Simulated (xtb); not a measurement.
# C2H3FGaN (SMILES [CH3][Ga]([F])[C]#N) at 3 levels

We compute a comparison of 3 runs (GFN-FF, GFN0-xTB, GFN1-xTB) of C2H3FGaN. 

Program for the calculation: xtb 6.7.1.

4 further runs of the same task are left out: 2 that didn't finish, 2 set aside as unsound or not needed.

## (1) Starting point

The species is C2H3FGaN (8 atoms), meant as a singlet with charge 0. As SMILES, `[CH3][Ga]([F])[C]#N`. Geometry: optimised at GFN2-xTB.

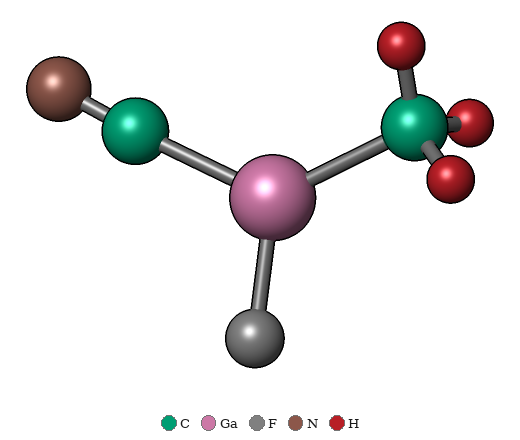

Viewed from a chosen angle; carbon teal, gallium pink, fluorine grey, nitrogen brown, hydrogen red.

## (2) Energy and gradient at GFN-FF (run 1)

The input, mol.xyz:

```xyz
8

C     -0.00470000     0.50183000     1.33670000
Ga    -0.35334000    -0.00766000    -0.59696000
F     -1.78541000     0.54999000    -1.43076000
C      0.72723000    -1.12470000    -1.86456000
N      1.38213000    -1.77005000    -2.54823000
H     -0.48216000     1.46793000     1.50782000
H      1.06287000     0.56482000     1.54166000
H     -0.45452000    -0.23927000     1.99834000
```

Run with:

```sh
xtb mol.xyz --gff --grad -P 1 | tee out.txt
```

The program printed:

```text
* xtb version 6.7.1
[...]
         ::                     SUMMARY                     ::
         :::::::::::::::::::::::::::::::::::::::::::::::::::::
         :: total energy              -1.252392863216 Eh    ::
         :: gradient norm              0.042213876117 Eh/a0 ::
         ::.................................................::
         :: bond energy               -1.266278735072 Eh    ::
         :: angle energy               0.000457782986 Eh    ::
         :: torsion energy             0.000519845220 Eh    ::
         :: repulsion energy           0.059134622395 Eh    ::
         :: electrostat energy        -0.043662003548 Eh    ::
         :: dispersion energy         -0.002868874514 Eh    ::
         :: HB energy                  0.000000000000 Eh    ::
         :: XB energy                  0.000000000000 Eh    ::
         :: bonded atm energy          0.000304499318 Eh    ::
         :: external energy            0.000000000000 Eh    ::
         :: add. restraining           0.000000000000 Eh    ::
         :: total charge              -0.000000000000 e     ::
[...]
molecular dipole:
                 x           y           z       tot (Debye)
 q only:        0.139       0.638       1.951       5.229
           -------------------------------------------------
          | TOTAL ENERGY               -1.252392863216 Eh   |
          | GRADIENT NORM               0.042213876117 Eh/α |
           -------------------------------------------------
########################################################################
[WARNING] Runtime exception occurred
-1- gfnff_setup: Could not read topology file.
########################################################################
[...]
```

Standard error:

```text
normal termination of xtb
```

Wall time 0.014 s (1 thread of Arm Neoverse V1, shared host).

## (3) Energy and forces at GFN0-xTB (run 2)

The input, start.xyz:

```xyz
8

C     -0.00470000     0.50183000     1.33670000
Ga    -0.35334000    -0.00766000    -0.59696000
F     -1.78541000     0.54999000    -1.43076000
C      0.72723000    -1.12470000    -1.86456000
N      1.38213000    -1.77005000    -2.54823000
H     -0.48216000     1.46793000     1.50782000
H      1.06287000     0.56482000     1.54166000
H     -0.45452000    -0.23927000     1.99834000
```

Run with:

```sh
xtb start.xyz --grad --gfn 0 > run.log
```

The program printed:

```text
* xtb version 6.7.1
[...]
          :  # basis functions                  32          :
[...]
          :  # electrons                        26          :
[...]
 Zeroth order Hamiltonian       ...        0 min,  0.000 sec ( 17.730%)
[...]
         ::                     SUMMARY                     ::
         :::::::::::::::::::::::::::::::::::::::::::::::::::::
         :: total energy             -13.924830256850 Eh    ::
         :: gradient norm              0.038209754294 Eh/a0 ::
         :: HOMO-LUMO gap              4.277729841160 eV    ::
         ::.................................................::
         :: H0 energy                -13.948621367968 Eh    ::
         :: repulsion energy           0.161988423856 Eh    ::
         :: electrostat energy        -0.125950337266 Eh    ::
         :: -> Gsolv                   0.000000000000 Eh    ::
         ::    -> Gsasa                0.000000000000 Eh    ::
         ::    -> Gshift               0.000000000000 Eh    ::
         :: dispersion energy         -0.001626977515 Eh    ::
         :: short-range corr.         -0.010619997957 Eh    ::
         :: add. restraining           0.000000000000 Eh    ::
         :: total charge               0.000000000000 e     ::
         :::::::::::::::::::::::::::::::::::::::::::::::::::::
[...]
        13        2.0000           -0.4237419             -11.5306 (HOMO)
        14                         -0.2665382              -7.2529 (LUMO)
[...]
     #   Z          covCN         q      C6AA      α(0)
     1   6          3.628    -0.550    38.113     8.986
     2  31          2.408     0.687   235.436    33.601
     3   9          0.693    -0.258    11.911     3.977
     4   6          1.770     0.253    25.829     8.207
     5   7          0.911    -0.636    37.167     8.825
     6   1          0.925     0.168     1.274     1.765
     7   1          0.925     0.169     1.269     1.762
     8   1          0.925     0.166     1.287     1.774
[...]
          | TOTAL ENERGY              -13.924830256850 Eh   |
          | GRADIENT NORM               0.038209754294 Eh/α |
          | HOMO-LUMO GAP               4.277729841160 eV   |
           -------------------------------------------------
[...]
```

Standard error:

```text
normal termination of xtb
```

It took 0.022 s on 1 thread of Arm Neoverse V1, shared host.

## (4) Energy and gradient at GFN1-xTB (run 3)

The input, struc.xyz:

```xyz
8

C     -0.004700     0.501830     1.336700
Ga    -0.353340    -0.007660    -0.596960
F     -1.785410     0.549990    -1.430760
C      0.727230    -1.124700    -1.864560
N      1.382130    -1.770050    -2.548230
H     -0.482160     1.467930     1.507820
H      1.062870     0.564820     1.541660
H     -0.454520    -0.239270     1.998340
```

Run with:

```sh
xtb struc.xyz --json --gfn 1 --grad > out.txt
```

The program printed:

```text
* xtb version 6.7.1
[...]
          :  # basis functions                  32          :
[...]
          :  # electrons                        26          :
[...]
          :  Hamiltonian                  GFN1-xTB          :
[...]
          :  net charge                          0          :
          :  unpaired electrons                  0          :
[...]
   *** convergence criteria satisfied after 9 iterations ***
[...]
         ::                     SUMMARY                     ::
         :::::::::::::::::::::::::::::::::::::::::::::::::::::
         :: total energy             -15.488829622941 Eh    ::
         :: gradient norm              0.041823189559 Eh/a0 ::
         :: HOMO-LUMO gap              5.223534457447 eV    ::
         ::.................................................::
         :: SCC energy               -15.652561860864 Eh    ::
         :: -> electrostatic           0.042369597428 Eh    ::
         :: repulsion energy           0.165726339063 Eh    ::
         :: dispersion energy         -0.001994101140 Eh    ::
         :: halogen bond corr.         0.000000000000 Eh    ::
         :: add. restraining           0.000000000000 Eh    ::
         :: total charge               0.000000000000 e     ::
         :::::::::::::::::::::::::::::::::::::::::::::::::::::
[...]
        13        2.0000           -0.4457667             -12.1299 (HOMO)
        14                         -0.2538053              -6.9064 (LUMO)
[...]
     #   Z sym  total        # sym  WBO       # sym  WBO       # sym  WBO
 ---------------------------------------------------------------------------
     1   6      3.979 --     7      0.954     6      0.948     8      0.947
                             2      0.930     4      0.109
     2  31      3.025 --     3      0.980     1      0.930     4      0.821
                             5      0.163
     3   9      1.111 --     2      0.980
     4   6      3.843 --     5      2.864     2      0.821     1      0.109
     5   7      3.063 --     4      2.864     2      0.163
     6   1      0.998 --     1      0.948
     7   1      1.000 --     1      0.954
     8   1      0.999 --     1      0.947
 ---------------------------------------------------------------------------
[...]
          | TOTAL ENERGY              -15.488829622941 Eh   |
          | GRADIENT NORM               0.041823189559 Eh/α |
          | HOMO-LUMO GAP               5.223534457447 eV   |
           -------------------------------------------------
[...]
```

Standard error:

```text
normal termination of xtb
```

Wall time 0.022 s (1 thread of Arm Neoverse V1, shared host).

## (5) All runs side by side

```csv
run,level,energy (Eh),dipole moment (D),dispersion energy (kJ/mol),largest force (eV/Å),wall time
1,GFN-FF,-1.252393,5.23,-7.53,1.624,0.014 s
2,GFN0-xTB,-13.924830,5.73,-4.27,1.312,0.022 s
3,GFN1-xTB,-15.488830,4.87,-5.24,1.539,0.022 s
```

## (6) Summary of results

| quantity | value |
| --- | --- |
| run 3: total energy | -15.48883 Eh |
| run 3: dipole moment | 4.87 D |
| run 3: HOMO energy | -12.13 eV |
| run 3: LUMO energy | -6.91 eV |
| run 3: HOMO–LUMO gap | 5.22 eV |
| run 3: dispersion energy | -5.24 kJ/mol |
| run 3: largest force on an atom | 1.539 eV/Å |

The dipole moment (its size) runs from 4.87 D (GFN1-xTB) to 5.73 D (GFN0-xTB). Force-field and semi-empirical energies have zeros of their own, so their totals don't compare. All runs together took 0.058 s, the longest 0.022 s.
